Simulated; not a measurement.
## Tm: atomic calculation

System: a free Tm atom in the configuration [Xe] 4f12 5d1 6s2.
Method: scalar-relativistic Kohn-Sham, r2SCAN, spin-unpolarised, spherical densities, finite nucleus (the in-house radial solver).

The input:
```
Z 69
configuration [Xe] 4f12 5d1 6s2
relativity scalar-relativistic
functional r2scan,r2scan
spin unpolarised
nucleus finite rms 5.2256 fm
c 137.035999084
```

Energies in input and log are in hartree, lengths in bohr (the nuclear radius in fm).

Log:
```
1s      1   2.0000       -2181.67021580
2s      1   2.0000        -369.18375428
2p      1   6.0000        -325.88688502
3s      1   2.0000         -83.53702382
3p      1   6.0000         -70.36096011
3d      1  10.0000         -54.07689374
4s      1   2.0000         -16.86403882
4p      1   6.0000         -12.50989055
4d      1  10.0000          -6.69969863
4f      1  12.0000          -0.35465511
5s      1   2.0000          -2.18021760
5p      1   6.0000          -1.15639019
5d      1   1.0000          -0.06716919
6s      1   2.0000          -0.16943632
Etot -13567.20691194316
Ekin 14744.554118319807
Encl -33328.09034688218
Eh 5301.5169520228565
Exc -285.18763540364534
err 2.8319919486329956e-07
it 14
```

Orbitals:

```csv
orbital,occupation,energy (eV),⟨r⟩ (bohr),outer maximum (bohr)
1s,2,−59366.3,0.02001,0.0126
2s,2,−10046.0,0.08486,0.0719
2p,6,−8867.8,0.07542,0.0585
3s,2,−2273.2,0.2207,0.203
3p,6,−1914.6,0.2201,0.200
3d,10,−1471.5,0.1999,0.163
4s,2,−458.894,0.4976,0.464
4p,6,−340.411,0.5277,0.485
4d,10,−182.308,0.5702,0.501
5s,2,−59.327,1.216,1.08
5p,6,−31.467,1.434,1.24
4f,12,−9.651,0.7564,0.494
6s,2,−4.611,3.787,3.20
5d,1,−1.828,2.849,1.83
```

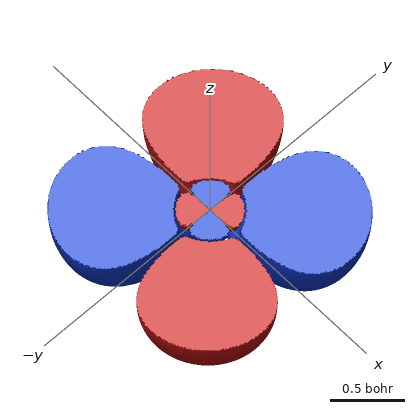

Fig. 1: One occupied orbital is shown. The surface of constant |ψ| that holds about 95 % of the electron is drawn, blue where ψ is positive and red where it is negative, with the half in front of the xy plane cut away and the cut face painted. The radial function comes from the spherical calculation and is multiplied by a real spherical harmonic; the overall sign is chosen so that the largest lobe of P(r) is positive; at the scalar-relativistic level it is the large component. It is 4d(xy). It has the nodal planes xz and yz and 1 radial node, at r = 0.241 bohr. The outermost maximum of P² lies at 0.501 bohr, ⟨r⟩ = 0.570 bohr, 90 % of the charge lies within 0.856 bohr, and the eigenvalue is −182.3 eV, with 10 electrons in the shell.

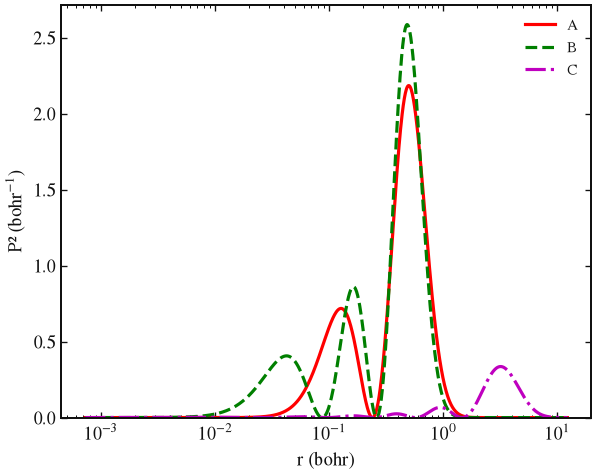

Fig. 2: The radial probability densities P² of 4d, 4p and 6s. A is 4d; B is 4p; C is 6s. 4p: outer maximum at 0.485 bohr, ⟨r⟩ = 0.528 bohr, 2 nodes, eigenvalue −340.4 eV; 4d: outer maximum at 0.501 bohr, ⟨r⟩ = 0.570 bohr, 1 node, eigenvalue −182.3 eV; 6s: outer maximum at 3.20 bohr, ⟨r⟩ = 3.79 bohr, 5 nodes, eigenvalue −4.61 eV.

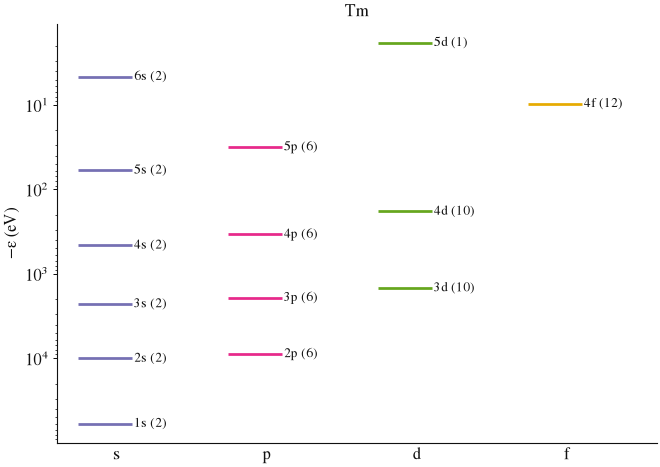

Fig. 3: All occupied levels, on a logarithmic scale of binding energy, are drawn (occupations in brackets). The highest occupied level is 5d at −1.83 eV. The highest 5 occupied levels, from the top down, are 5d (−1.83 eV), 6s (−4.61 eV), 4f (−9.65 eV), 5p (−31.5 eV), 5s (−59.3 eV). The open 4f shell lies under a filled one.

Key numbers:

```
                       quantity                      value
                        outcome                  converged
                   total energy        −13567.2069 hartree
                 kinetic energy         14744.5541 hartree
        electron–nucleus energy        −33328.0903 hartree
                 Hartree energy          5301.5170 hartree
    exchange–correlation energy        −285.187635 hartree
radius at density 0.001 e/bohr³                  5.15 bohr
                 SCF iterations                         14
                       hardware  1 CPU thread, shared host
```

The run behind this took 0.21 s of wall time on one thread (processor not recorded).
